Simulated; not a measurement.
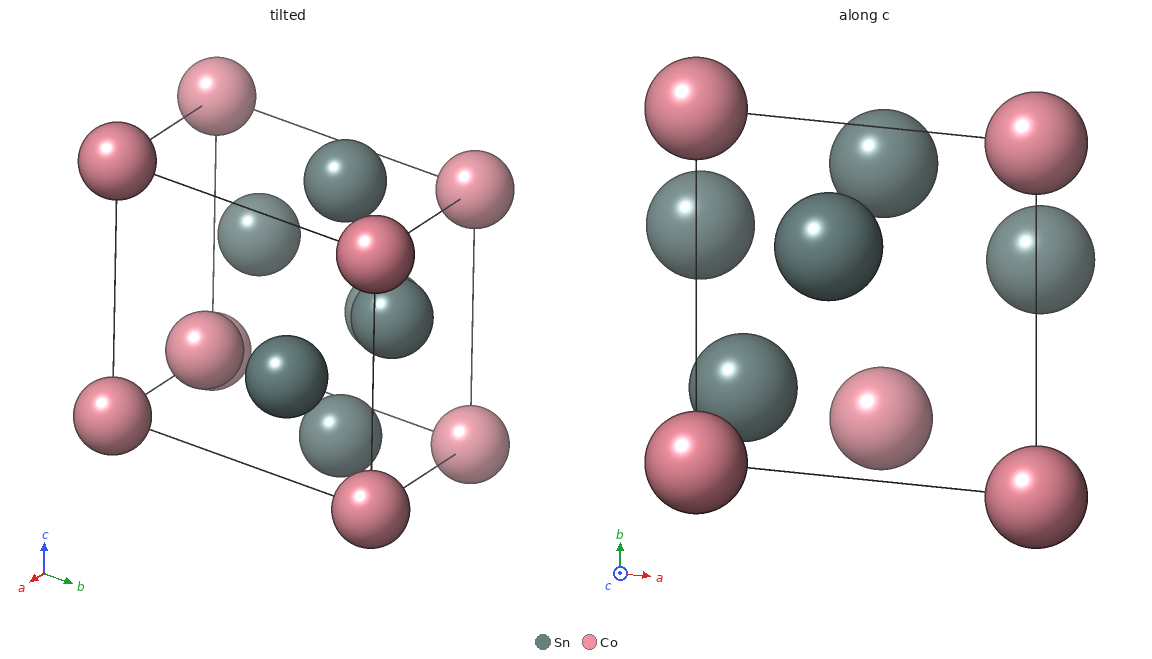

Spheres-only drawing of the structure, looking slightly off an axis and along the c axis. The simulation cell is outlined; an atom on or near a face, edge or corner is repeated at each equivalent position. Cell: a = 4.808 Å, b = 5.152 Å, c = 4.807 Å, α = 105.16°, β = 92.72°, γ = 94.89°.

Characterise what is shown.

Formula: CoSn2. Symmetry: P1 (translations only). The atoms show no order inside the cell. There are 6 atoms in the cell: 2 Co, 4 Sn.

Shown is a made-up disordered cell, as it stood before any relaxation. It was run through an electronic-structure code as a DFT input.

At this level of theory the run's own cell isn't at rest (force components up to 2.3 eV/Å), so its distances can differ from those at equilibrium, the more so the softer the solid.

The run behind this (6 atoms in its input) took 69 s (wall time) on one thread (processor not recorded). The program was a development build.
